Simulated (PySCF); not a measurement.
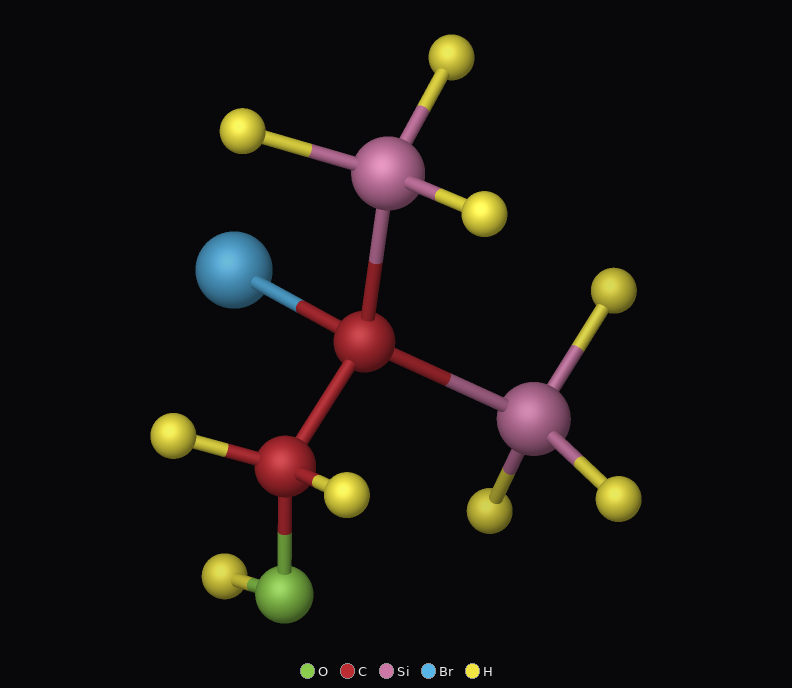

The computed structure is the end point of a GFN2-xTB optimisation. No frequency run is at hand to confirm it as a minimum. Properties computed with B3LYP/pcJ-1 (pcSseg-1 on Br), gas phase (PySCF 2.14.0).

What does the calculation give?

The species is C₂H₉BrOSi₂ (`OCC([SiH3])([SiH3])Br`).
- dipole moment: 0.97 D

The geometry is semi-empirical. Around Br, Si such bond lengths and angles can be off by a tenth of an ångström or more and by several degrees, and values that hang on the shape move with them.

Timing: the PySCF run behind this (15 atoms in its input) took 3.2 min of wall time on one thread of Intel Xeon at 2.5 GHz, with a peak memory of 1.3 GiB. The host was shared with other jobs.
